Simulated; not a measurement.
# F_C in SiC: formation energy and charge states

F on a C site (F_C) in SiC (F4̄3m), in a supercell of 54 atoms. The total energies were computed with r²SCAN. Formation energies are given with chemical potentials of the pure elements. For C that is the C-rich limit. Other conditions shift all charge states alike, by an amount that depends on the compounds of F too. The solid line is the lowest formation energy, dotted lines continue each charge state, and the slope is the charge.

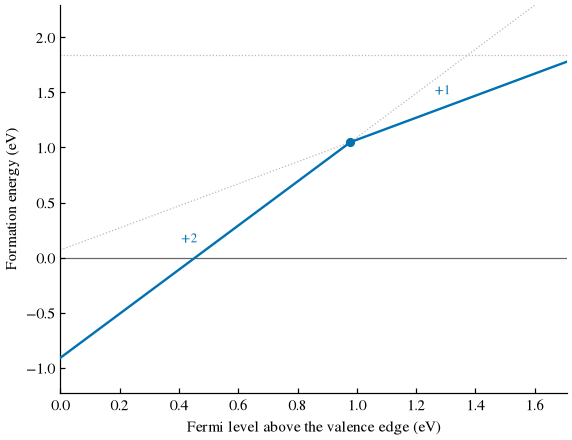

## Questions

1. Which charge state is the lowest with the Fermi level 0.7 eV above the valence edge, and what does the defect cost there?
2. Where is the level ε(+2/+1)?

## Answers

1. +2, at 0.49 eV.
2. 0.98 eV above the valence edge, which is 0.73 eV below the conduction edge.

Where a line runs below zero the crystal would take up the defect until the Fermi level has moved. Charge states from +2 to −1 were run. In charge state −1 carriers would sit in a band of the host, so it is left out. The corrections for finite cell size reach 0.79 eV. The gap is 1.71 eV in r²SCAN, as a rule still less than the measured one. The chemical potential of F is that of the pure element; where a compound with the host's elements holds it more firmly, the true limit is lower, which raises all these energies alike and leaves the levels alone.

Wall times in the study that this comes from, which may hold more runs than are used here, all on 4 threads of Intel Xeon Platinum 8259CL at 2.50GHz (Skylake/Cascade Lake), shared host:

| run | level | formula | atoms | charge | k-mesh | cutoff | runs | wall time |
| --- | --- | --- | --- | --- | --- | --- | --- | --- |
| relaxation of atoms | r2SCAN | Si27C26F | 54 | -1 | 2×2×2 | 500 eV | 1 | 6.4 min |
| relaxation of atoms | r2SCAN, spin-polarised | Si27C26F | 54 | 0 | 2×2×2 | 500 eV | 1 | 18 min |
| relaxation of atoms | r2SCAN | Si27C26F | 54 | +1 | 2×2×2 | 500 eV | 1 | 7.1 min |
| relaxation of atoms | r2SCAN, spin-polarised | Si27C26F | 54 | +2 | 2×2×2 | 500 eV | 1 | 17 min |
| relaxation of atoms | r2SCAN, spin-polarised | Si27C26F | 54 | -1 | 2×2×2 | 500 eV | 1 | 17 min |
| relaxation of atoms | r2SCAN | SiC | 2 | 0 | 6×6×6 | 500 eV | 1 | 1.7 s |
| SCF, from a saved state | r2SCAN | Si27C26F | 54 | -1 | 2×2×2 | 500 eV | 1 | 24 s |
| SCF, from a saved state | r2SCAN, spin-polarised | Si27C26F | 54 | 0 | 2×2×2 | 500 eV | 4 | 84 s to 2.4 min each |
| SCF and fields at the nuclei, from a saved state | r2SCAN, spin-polarised | Si27C26F | 54 | 0 | 2×2×2 | 500 eV | 1 | 54 s |
| SCF, from a saved state | r2SCAN | Si27C26F | 54 | +1 | 2×2×2 | 500 eV | 1 | 23 s |
| SCF and fields at the nuclei, from a saved state | r2SCAN, spin-polarised | Si27C26F | 54 | +2 | 2×2×2 | 500 eV | 1 | 50 s |
| SCF and fields at the nuclei, from a saved state | r2SCAN, spin-polarised | Si27C26F | 54 | -1 | 2×2×2 | 500 eV | 1 | 50 s |
| SCF and bands | r2SCAN | SiC | 2 | 0 | 6×6×6 | 500 eV | 1 | 2.8 s |
| place-levels (post-processing) | r2SCAN | Si27C26F | 54 | 0 | – | – | 1 | 0.87 s |

Each time is that of one step. Some steps read the files of earlier runs, which need not all be listed here.
